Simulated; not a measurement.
**Mending a geometry relaxation on HCl**

System: HCl (4 atoms in the cell).
Method of run A: DFT, PBE, plane waves, PAW, Ueff = 20 eV on Cl p, no spin polarisation.

The structure was built on a prototype by a generator; it need not be a known phase. Some settings of this run were made unusual or wrong on purpose. Text and figures count atoms from 1; the logs count them from 0 in places.

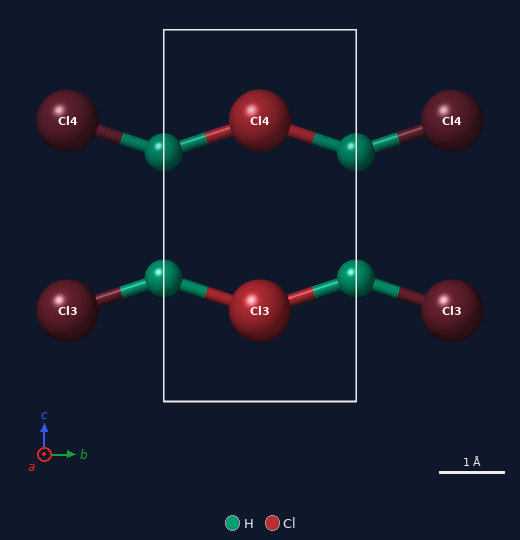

Figure 1. The starting structure (ball-and-stick view of the cell of the calculation, along the a axis; neighbours outside the cell are drawn fainter; atoms are numbered from 1 in the order of the input). An atom can appear more than once, as a periodic image. Near neighbours in the periodic cell (some may lie outside the picture): H has 2 Cl at 1.57 Å; Cl has 2 H at 1.57 Å.

## The input, run A
```yaml
crystal:
  lattice:
    - [5.8249885262, 0.0, 0.0]
    - [0.0, 2.9848649124, 0.0]
    - [0.0, 0.0, 5.7702640059]
  atoms:
    - { symbol: H, position: [0.75, 0.0, 0.3304303758] }
    - { symbol: H, position: [0.25, 0.0, 0.6695696242] }
    - { symbol: Cl, position: [0.75, 0.5, 0.244588788] }
    - { symbol: Cl, position: [0.25, 0.5, 0.755411212] }
basis:
  ecutwfc: 420
kpoints:
  mp_grid: { grid: [4, 8, 4] }
hamiltonian:
  xc: pbe
  hubbard: { sites: [{ species: Cl, l: p, u_eff: 20.0 }] }
scf:
  occupations: { method: gaussian, width: 0.02 }
  max_iter: 50
output:
  forces: true
  eigenvalues: true
  stress: true
relax:
  adjacent_minimum: "off"
  f_tol: 0.01
  max_steps: 80
  cell: { stress_tol: 0.05 }
```

Launched with:
```bash
dft run input.yaml --threads 1 --pin off --max-ram 2560MiB --backend cpu --events-out ev --progress --plain --runs-dir out
```

Hardware: 1 thread of Arm Neoverse V1, 24 GiB of memory available, shared host.

## Output, shortened to warnings, some set-up lines, iterations and results (run A)
```
Basis set: ecut = 420 eV, 1925 PW (Γ), exchange–correlation on 80×40×80 points (8 copies of the dense FFT grid, shifted against one another)
Symmetry: 8 space group operations
k-points: 45 of 128
Initial density: superposition of atomic densities (chi_scale 0.1, normalization cell, long waves of neutral atoms under a Hubbard term (reshape's long-wave potential 0.09 eV rms, cloud 1.33 Å wide))
[...]
SCF iter   1: F=—  HF=-2182.132742 eV  |F-HF|=—  |Δ(HF+E_count)|=         —  Δρ=4.10e-2  dr2=2.26e0  ethr=3.10e-3  ⟨swp⟩=7.1  Hψ=3568  notcnv=0
SCF iter   2: F=—  HF=-2182.735349 eV  |F-HF|=—  |Δ(HF+E_count)|=   6.03e-1  Δρ=1.33e-2  dr2=1.33e-1  ethr=3.10e-3  ⟨swp⟩=3.0  Hψ=1556  notcnv=0
SCF iter   3: F=—  HF=-2183.191038 eV  |F-HF|=—  |Δ(HF+E_count)|=   4.56e-1  Δρ=2.94e-3  dr2=8.49e-3  ethr=8.32e-4  ⟨swp⟩=2.8  Hψ=1345  notcnv=0
SCF iter   4: F=—  HF=-2183.224488 eV  |F-HF|=—  |Δ(HF+E_count)|=   3.35e-2  Δρ=7.77e-4  dr2=5.30e-4  ethr=5.30e-5  ⟨swp⟩=2.7  Hψ=1410  notcnv=0
SCF iter   5: F=—  HF=-2183.224846 eV  |F-HF|=—  |Δ(HF+E_count)|=   3.58e-4  Δρ=3.02e-4  dr2=6.76e-5  ethr=3.32e-6  ⟨swp⟩=2.0  Hψ=824  notcnv=0
[... 82 lines ...]
SCF iter   3: F=—  HF=-2183.896089 eV  |F-HF|=—  |Δ(HF+E_count)|=   1.02e-4  Δρ=3.55e-6  dr2=8.36e-9  ethr=1.98e-9  ⟨swp⟩=2.4  Hψ=1102  notcnv=0
SCF iter   4: F=—  HF=-2183.896089 eV  |F-HF|=—  |Δ(HF+E_count)|=   1.62e-7  Δρ=5.14e-7  dr2=1.13e-10  ethr=5.22e-11  ⟨swp⟩=2.0  Hψ=899  notcnv=0
SCF iter   5: F=-2183.896089 eV  HF=-2183.896089 eV  |F-HF|=7.05e-11  |Δ(HF+E_count)|=   8.16e-9  Δρ=9.86e-8  dr2=4.71e-12  ethr=1.00e-12  ⟨swp⟩=6.5  Hψ=2587  notcnv=0
SCF 12 converged in 5 iterations: F = -2183.896089 eV  dr2 = 4.71e-12
relax step  12: F+E_penalty+E_count = -2183.89608888 eV  Δ(F+E_penalty+E_count) = -1.845e-3 eV  max|allowed force component| = 1.975e-3 eV/Å  Δτ_max = 0.0000 Å  P = -0.002 …
basis re-selected at this cell: Δ(F+E_penalty+E_count) = -1.845e-3 eV, ΔP = +0.001 GPa vs the last step (what re-selecting the basis moved, of the pressure what is left beyond the Pulay correction that the steps carried, after the strain that the cell walked since its last selection, with what the …
SCF converged after 5 iterations
Free energy (F): -2183.896089 eV
Harris-Foulkes:  -2183.896089 eV  (|F-HF|=7.05e-11)
Internal energy: -2183.896089 eV  (E = F + TS)
E sigma→0 (E₀):  -2183.896089 eV
Fermi energy:    -6.473350 eV
--- Per-component energies (eV) ---
  E_band       = -240.803743
  E_kinetic    = 348.178151
  E_local      = -963.236433  (includes V_loc(G=0)·N_el)
  E_nonlocal   = 59.769113
  E_hartree    = 337.551450
  E_xc         = -230.191306
  E_vxc        = -264.685310  (∫ρ·V_xc dr)
  E_hubbard    = 6.266708  (on-site DFT+U / exact-exchange correction)
  E_vhub       = -99.762862  (the Hubbard potential's part of the band-sum identity)
  E_paw        = -1320.787065  (= ΣΔE_a)
  E_vpaw       = 3.831696  (= ΣTr[D̂ρ^β])
  E_aug_tail   = -0.000968  (compensation charges beyond the density's cutoff)
  E_ewald      = -421.445739
  E_smearing   = -0.000000  (= −TS)
  E_closure    = 0.000000  (closes the sum)
  Σ components = -2183.896089   (vs F -2183.896089, Δ=0.00e0)
--- Forces (eV/Å), atoms counted from 1 ---
  atom   1  H      0.00000000     0.00000000     0.00197481
  atom   2  H      0.00000000    -0.00000000    -0.00197481
  atom   3  Cl     0.00000000    -0.00000000    -0.00135527
  atom   4  Cl     0.00000000     0.00000000     0.00135527
  max |Σ_I F_I| component: 0.00e0 eV/Å
--- Stress (GPa, compression-positive) ---
        0.008490       0.000000       0.000000
        0.000000      -0.022253       0.000000
        0.000000       0.000000       0.008117
  P = ⅓ Tr σ = -0.0019 GPa (-0.019 kbar)
Occupation matrices written to [file]
--- Relaxed structure (10 steps of the walk, 10 accepted, 2 SCFs on fresh bases) ---
  F+E_penalty+E_count = -2183.89608888 eV   max|allowed force component| = 1.975e-3 eV/Å   (the final SCF, on the basis selected at the relaxed cell)
  cell:  # Å, volume = 136.5079 Å³
    - [6.671227839105593, -5.383206992069985e-33, 1.8107493736465262e-33]
    - [-2.7584853763305673e-33, 3.1010817170339307, 3.023128797918984e-17]
[...]
```

What went wrong, and how is the input to be mended?

Answer. This input holds a deliberate fault: an enormous or negative U (`hamiltonian.hubbard`). Such a U drives the occupations to unphysical values. The program still converged, but the numbers can't be taken as results for the intended system.

A run of the same system that converges differs from this input as follows (lines with − go, lines with + come):
```diff
-  hubbard: { sites: [{ species: Cl, l: p, u_eff: 20.0 }] }
-  max_iter: 50
```

## Output, shortened to warnings, some set-up lines, iterations and results (run B)
```
Basis set: ecut = 420 eV, 1925 PW (Γ), exchange–correlation on 80×40×80 points (8 copies of the dense FFT grid, shifted against one another)
Symmetry: 8 space group operations
k-points: 45 of 128
Initial density: superposition of atomic densities (neutral atoms: chi_scale 0, normalization atom), corrected by the library's trained network
[...]
SCF iter   1: F=—  HF=-2191.777577 eV  |F-HF|=—  |Δ(HF+E_count)|=         —  Δρ=3.80e-3  dr2=1.22e-2  ethr=1.77e-3  ⟨swp⟩=6.9  Hψ=3741  notcnv=0
SCF iter   2: F=—  HF=-2191.776043 eV  |F-HF|=—  |Δ(HF+E_count)|=   1.53e-3  Δρ=1.42e-3  dr2=1.30e-3  ethr=7.61e-5  ⟨swp⟩=2.6  Hψ=1333  notcnv=0
SCF iter   3: F=—  HF=-2191.776364 eV  |F-HF|=—  |Δ(HF+E_count)|=   3.21e-4  Δρ=6.28e-4  dr2=1.83e-4  ethr=8.15e-6  ⟨swp⟩=2.5  Hψ=1029  notcnv=0
SCF iter   4: F=—  HF=-2191.776517 eV  |F-HF|=—  |Δ(HF+E_count)|=   1.52e-4  Δρ=9.71e-5  dr2=4.47e-6  ethr=1.14e-6  ⟨swp⟩=2.3  Hψ=1015  notcnv=0
SCF iter   5: F=—  HF=-2191.776550 eV  |F-HF|=—  |Δ(HF+E_count)|=   3.33e-5  Δρ=6.53e-6  dr2=2.80e-8  ethr=2.79e-8  ⟨swp⟩=2.4  Hψ=861  notcnv=0
[... 75 lines ...]
SCF iter   4: F=—  HF=-2191.788051 eV  |F-HF|=—  |Δ(HF+E_count)|=   3.36e-5  Δρ=1.51e-6  dr2=2.17e-9  ethr=2.63e-10  ⟨swp⟩=2.0  Hψ=1015  notcnv=0
SCF iter   5: F=—  HF=-2191.788051 eV  |F-HF|=—  |Δ(HF+E_count)|=   5.86e-8  Δρ=4.80e-7  dr2=3.16e-10  ethr=1.36e-11  ⟨swp⟩=2.0  Hψ=810  notcnv=0
SCF iter   6: F=-2191.788051 eV  HF=-2191.788051 eV  |F-HF|=7.00e-11  |Δ(HF+E_count)|=   1.78e-9  Δρ=1.22e-7  dr2=7.77e-12  ethr=1.00e-12  ⟨swp⟩=3.1  Hψ=2250  notcnv=0
SCF 11 converged in 6 iterations: F = -2191.788051 eV  dr2 = 7.77e-12
relax step  11: F+E_penalty+E_count = -2191.78805143 eV  Δ(F+E_penalty+E_count) = -1.378e-3 eV  max|allowed force component| = 1.335e-3 eV/Å  Δτ_max = 0.0000 Å  P = -0.005 …
basis re-selected at this cell: Δ(F+E_penalty+E_count) = -1.378e-3 eV, ΔP = +0.003 GPa vs the last step (what re-selecting the basis moved, of the pressure what is left beyond the Pulay correction that the steps carried, after the strain that the cell walked since its last selection, with what the …
SCF converged after 6 iterations
Free energy (F): -2191.788051 eV
Harris-Foulkes:  -2191.788051 eV  (|F-HF|=7.00e-11)
Internal energy: -2191.788051 eV  (E = F + TS)
E sigma→0 (E₀):  -2191.788051 eV
Fermi energy:    -1.506367 eV
--- Per-component energies (eV) ---
  E_band       = -136.154284
  E_kinetic    = 344.939513
  E_local      = -896.535713  (includes V_loc(G=0)·N_el)
  E_nonlocal   = 59.775665
  E_hartree    = 307.360527
  E_xc         = -230.071014
  E_vxc        = -264.438011  (∫ρ·V_xc dr)
  E_paw        = -1319.299597  (= ΣΔE_a)
  E_vpaw       = 5.384756  (= ΣTr[D̂ρ^β])
  E_aug_tail   = -0.001571  (compensation charges beyond the density's cutoff)
  E_ewald      = -457.955862
  E_smearing   = -0.000000  (= −TS)
  E_closure    = -0.000000  (closes the sum)
  Σ components = -2191.788051   (vs F -2191.788051, Δ=0.00e0)
--- Forces (eV/Å), atoms counted from 1 ---
  atom   1  H      0.00000000     0.00000000    -0.00129642
  atom   2  H     -0.00000000    -0.00000000     0.00129642
  atom   3  Cl     0.00000000    -0.00000000     0.00133548
  atom   4  Cl    -0.00000000     0.00000000    -0.00133548
  max |Σ_I F_I| component: 0.00e0 eV/Å
--- Stress (GPa, compression-positive) ---
        0.016457      -0.000000       0.000000
       -0.000000      -0.010332       0.000000
        0.000000       0.000000      -0.021218
  P = ⅓ Tr σ = -0.0050 GPa (-0.050 kbar)
--- Relaxed structure (9 steps of the walk, 9 accepted, 2 SCFs on fresh bases) ---
  F+E_penalty+E_count = -2191.78805143 eV   max|allowed force component| = 1.335e-3 eV/Å   (the final SCF, on the basis selected at the relaxed cell)
  cell:  # Å, volume = 118.2712 Å³
    - [6.620308922013256, -6.918571565141102e-33, -2.3207299589586927e-33]
    - [-3.545243293756314e-33, 2.981986737134501, 6.176946562694453e-18]
[...]
```

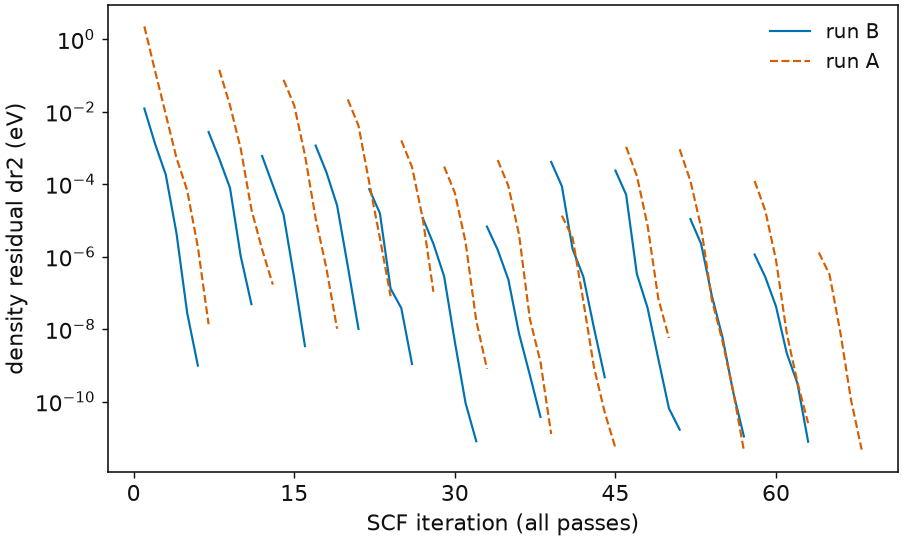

Figure 2. Convergence of the two runs: density residual dr2 against the SCF iteration. A break in a curve parts two SCF passes. Run B takes 63 iterations in all, and run A takes 68.

## The two runs side by side

```tsv
quantity	run A	run B
outcome	converged	converged
free energy per atom (eV)	−545.9740	−547.9470
gap on the mesh (eV)	8.81	4.26
pressure (GPa)	0.00	−0.01
volume per atom (Å³)	34.13	29.57
largest force (eV/Å)	0.002	0.001
SCF iterations	68	63
irreducible k-points	45	45
wall time (shared host)	52 s	38 s
```

The total energies belong to different models, so their difference says nothing on which is more stable or more accurate. The gap on the mesh goes from 8.81 to 4.26 eV. The volume per atom goes from 34.13 to 29.57 Å³. U penalises partly filled orbitals: filled states of the shell move down and empty ones up, so the larger U gives the wider gap. The SCF takes 63 iterations over all geometry steps against 68. The two runs start from different initial densities, which also moves the count.
